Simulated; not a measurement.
Single-point calculation of Ru

The run: single-point calculation of Ru (11 atoms in the cell). Method and program: DFT, PBEsol, plane waves, PAW, Ueff = 6 eV on Ru d.

The structure was built on a prototype by a generator; it need not be a known phase.

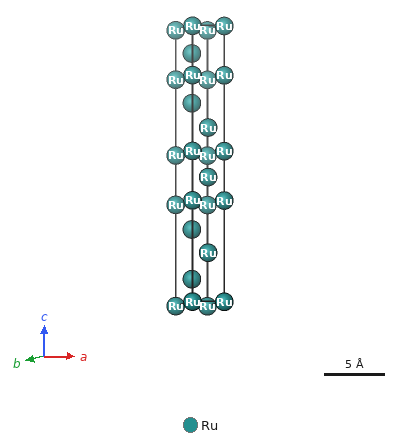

**Figure 1.** The input geometry (spheres-only view of the cell of the calculation, seen at an oblique angle).

### Input
```yaml
crystal:
  lattice:
    - [2.6805204064, 0.0, 0.0]
    - [-1.3402602032, 2.3213987673, 0.0]
    - [0.0, 0.0, 23.6117094892]
  atoms:
    - { symbol: Ru, position: [0.0, 0.0, -0.0016501369] }
    - { symbol: Ru, position: [0.3333333333, 0.6666666667, 0.0907782784] }
    - { symbol: Ru, position: [0.6666666667, 0.3333333333, 0.1815610602] }
    - { symbol: Ru, position: [0.3333333333, 0.6666666667, 0.2709692222] }
    - { symbol: Ru, position: [0.0, 0.0, 0.3653962964] }
    - { symbol: Ru, position: [0.6666666667, 0.3333333333, 0.4557568069] }
    - { symbol: Ru, position: [0.0, 0.0, 0.5445063632] }
    - { symbol: Ru, position: [0.6666666667, 0.3333333333, 0.6354126098] }
    - { symbol: Ru, position: [0.3333333333, 0.6666666667, 0.7287438047] }
    - { symbol: Ru, position: [0.0, 0.0, 0.8194636421] }
    - { symbol: Ru, position: [0.3333333333, 0.6666666667, 0.9090620531] }
basis:
  ecutwfc: 420
kpoints:
  mp_grid: { grid: [18, 18, 2] }
hamiltonian:
  xc: pbesol
  hubbard: { sites: [{ species: Ru, l: d, u_eff: 6.0 }], double_counting: fll }
scf:
  occupations: { method: gaussian, width: 0.1 }
  mixing: { preconditioner: none }
  algorithm: direct_min
output:
  forces: true
  eigenvalues: true
  stress: true
```

Hardware: 1 thread of Intel Xeon (Sapphire Rapids), 176 GiB of memory available, shared host.

Launch command:
```bash
dft run input.yaml --threads 1 --pin off --max-ram 2560MiB --backend cpu --events-out ev --progress --plain --runs-dir out
```

### What the program printed
```
Ru: projections on atomic orbitals take those of the free atom [Ar 3d10] 4s2 4p6 4d7 5s1, of charge +0.00 (hamiltonian.pseudopotentials.projection_atoms); the dataset's partial waves leave at most 8.1e-6 of an orbital's norm unspanned inside its sphere
Engine: dft, x86_64-unknown-linux-gnu
Pseudopotentials: kind: paw
Pseudopotential: Ru, paw, valence charge 16, recommended cutoff 420 eV (normal), Ru.paw
Functional definition: PBEsol
  exchange = pbesol_x
  correlation = pbesol_c
davidson cushion auto → off  (block headroom 18 ≥ Hubbard manifold empty extent 17; pin scf.eigensolver.cushion to override)
Error: memory limit exceeded: the `scf loop` phase needs 4.10 GiB against the run's memory maximum of 2.50 GiB; largest carriers: free-energy minimisation 3.00 GiB, hubbard atomic tables 0.35 GiB, wavefunctions 0.34 GiB, unmodelled-tail allowance 0.28 GiB, non-local projections 0.03 GiB; non-local projections is the array of inner products of the pseudopotential's projectors with the orbitals, which an SCF loop keeps beside the orbitals for the next solve to start from, for a minimisation of the free energy, a PAW set's density build and a projected closing non-local energy to read, projectors by bands for every k-point of every spin channel, and up to twice that for orbitals of two components: no plan sheds it and a spill directory takes the orbitals, not it: fewer bands or k-points take less; wavefunction blocks cannot be spilled: direct minimisation (scf.algorithm: direct_min) keeps further sets of wavefunction blocks in memory
with nothing else changed it takes a maximum of at least 4.11 GiB, with nothing to spare, and 4.52 GiB leaves up to a tenth: --max-ram 4.52GiB where that set the maximum, else more of the term that did, and with no share typed, where 4.52 GiB is over 0.88 of the host's memory or its container's limit, a share of 0.88 or more that holds the maximum too (--max-ram-frac F), where one does; The budget is ten elevenths of this run's memory maximum, which was set by `override`, `--max-ram`. Only more of that lifts it, as far as the next of its terms, where there is one: `probe`, the memory found free on the host or within its container's limit (plus what this process already holds); `hard-limit-fraction`, `--max-ram-frac`'s share of the host's memory or its container's limit, at most the whole. Or run on fewer --threads (every phase holds memory for each worker), or reduce the deck (k-points, bands, cutoff, basis.xc_grid; a resume cannot: its deck is fixed); --dry-run prints the memory plan (there is none under scf.eigensolver.kind: dense, nor of a phonons: deck that is refused for the q-mesh of its integrals; under relax.cell it leaves out what runs after the relaxation; the manual's page Python interface lists what else it leaves out, under The engine at run.memory_plan())
```

### Outcome

```tsv
quantity	value
outcome	refused by the program
space group (tolerance 0.01 Å)	P3m1 (156)
```

Settings chosen away from the usual ones: scf.mixing.preconditioner set to none; hamiltonian.hubbard set to {"sites": [{"species": "Ru", "l": "d", "u_eff": 6.0}], "double_counting": "fll"}; scf.algorithm set to direct_min. The program refused the input: “memory limit exceeded: the `scf loop` phase needs 4.10 GiB against the run's memory maximum of 2.50 GiB; largest carriers: free-energy minimisation 3.00 GiB, hubbard atomic tables 0.35 GiB, wavefunctions 0.34 GiB, unmodelled-tail allowance 0.28 GiB, non-local projections 0.03 GiB …”

The run behind this (11 atoms in its input) lasted 4.6 s of wall time on one thread of Intel Xeon Platinum 8488C (Sapphire Rapids). The machine was shared, and the program was a development build.
